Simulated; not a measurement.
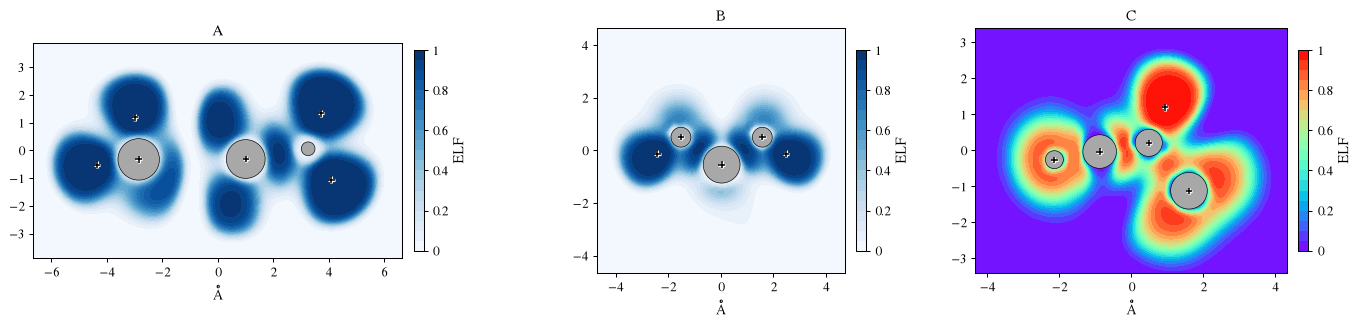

The ELF of 3 systems, each on a plane through atoms (crosses mark nuclei in the plane; grey discs cover the cores).

Theory: RKS PBE0-D4/def2-TZVPP.

System 1: C₂H₈SSi, the plane of atoms Si1, C6 and H12. The reactant side of a reaction path; geometry: PBE0-D4/def2-TZVP.

```yaml
atoms:
  - { symbol: Si, position_ang: [-0.3484, 0.3730, -0.0128] }
  - { symbol: C, position_ang: [1.5147, 0.4707, -0.0624] }
  - { symbol: S, position_ang: [-1.1738, 0.2501, -1.9940] }
  - { symbol: H, position_ang: [-0.6734, 1.4280, -2.4017] }
  - { symbol: H, position_ang: [-0.8782, 1.5921, 0.6600] }
  - { symbol: C, position_ang: [-0.9457, -1.1595, 0.8662] }
  - { symbol: H, position_ang: [1.8482, 1.3563, -0.6082] }
  - { symbol: H, position_ang: [1.9207, 0.5283, 0.9519] }
  - { symbol: H, position_ang: [1.9352, -0.4093, -0.5544] }
  - { symbol: H, position_ang: [-0.5779, -1.1725, 1.8955] }
  - { symbol: H, position_ang: [-0.5847, -2.0607, 0.3648] }
  - { symbol: H, position_ang: [-2.0366, -1.1965, 0.8949] }
```

System 2: CHBClF, the molecular plane. Geometry: PBE0-D4/def2-TZVP.

```xyz
5

B     1.4557   -0.5439    0.1498
C     0.1518   -0.1893    0.4588
F     2.6571   -0.8721   -0.1373
Cl   -1.1613   -0.7929   -0.5047
H    -0.1255    0.4556    1.2804
```

System 3: H₆Si₂···AsH₃, the plane of atoms H6, As7 and H12. The reactant side of a reaction path; geometry: PBE0-D4/def2-TZVP.

```tsv
atom	x (Å)	y (Å)	z (Å)
Si	-0.6035	0.3150	0.3008
H	0.8783	0.3261	0.1569
H	-1.2007	-0.1610	-0.9752
H	-0.9713	-0.6279	1.3895
Si	-1.3676	2.4699	0.7976
H	2.6764	-2.3739	-0.1117
As	1.3984	-2.7928	-0.8223
H	-0.7681	2.9511	2.0716
H	-2.8489	2.4751	0.9385
H	-0.9912	3.4133	-0.2897
H	1.7401	-1.9608	-2.0491
H	2.0581	-4.0341	-1.4068
```

**Which map belongs to which system?**

Panel A is system 3, H₆Si₂···AsH₃: the plane holds Si, H and As. Si1···As7 (3.86 Å): the ELF dips to about 0 between them; a non-bonded, intermolecular contact. Panel B is system 1, C₂H₈SSi: the plane holds Si, C and H. C–Si (1.86 Å): the ELF peaks at about 0.95 between the atoms: localised, covalent bonding. Panel C is system 2, CHBClF: the plane holds B, C, F, Cl and H. B–F (1.28 Å): the ELF peaks at about 0.85 between the atoms: a short, strongly polar bond.

Run times: 3 timed runs behind this (PBE0-D4/def2-TZVPP; inputs of 5 to 12 atoms) needed 1.2 to 2.2 s of wall time each, on 2 to 8 threads of Arm Neoverse V1 or Intel Xeon Platinum 8488C. Launch command of the longest: `dft run in.yaml --threads 4 --pin off --events-out ev --progress --plain --max-ram 9574MiB`. The hosts were shared, and the program was a development build.
